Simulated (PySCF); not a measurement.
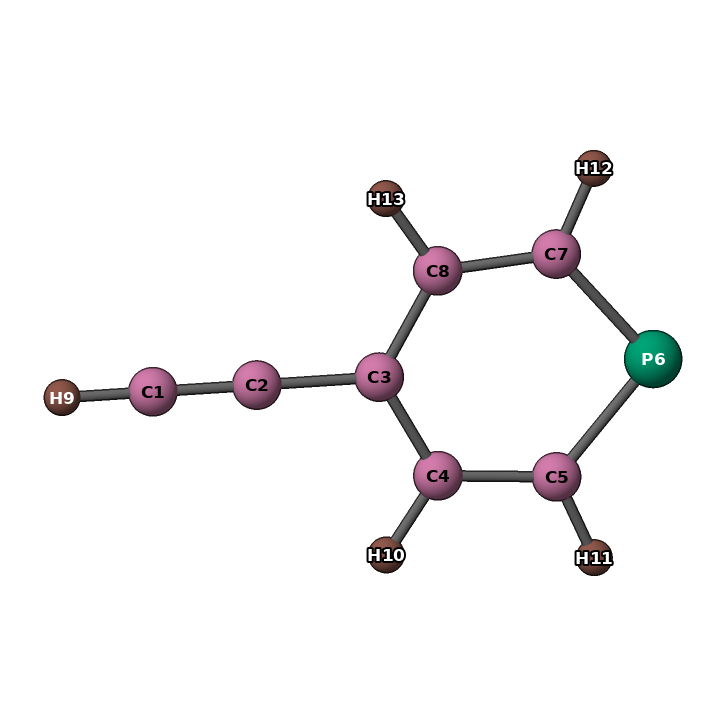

The questions are on isotropic NMR shieldings of the C atoms. The computed structure is the end point of a GFN2-xTB optimisation. No frequency run is at hand to confirm it as a minimum. Method: GIAO PBE0/pcSseg-1 NMR shielding, non-relativistic, gas phase (PySCF 2.14.0).

List the isotropic NMR shieldings of the C atoms.

```json
{"atom": "C1", "σ (ppm)": "95.8"}
{"atom": "C2", "σ (ppm)": "96.3"}
{"atom": "C3", "σ (ppm)": "60.2"}
{"atom": "C4", "σ (ppm)": "43.6"}
{"atom": "C5", "σ (ppm)": "22.0"}
{"atom": "C7", "σ (ppm)": "22.0"}
{"atom": "C8", "σ (ppm)": "43.5"}
```

The geometry is semi-empirical. Around P such bond lengths and angles can be off by a tenth of an ångström or more and by several degrees, and values that hang on the shape move with them.

Timing: the PBE0/pcSseg-1 NMR shielding run behind this (13 atoms in its input) took 45 s of wall time on one thread of Arm Neoverse N1, with a peak memory of 0.78 GiB. The host was shared with other jobs, which can slow a run.
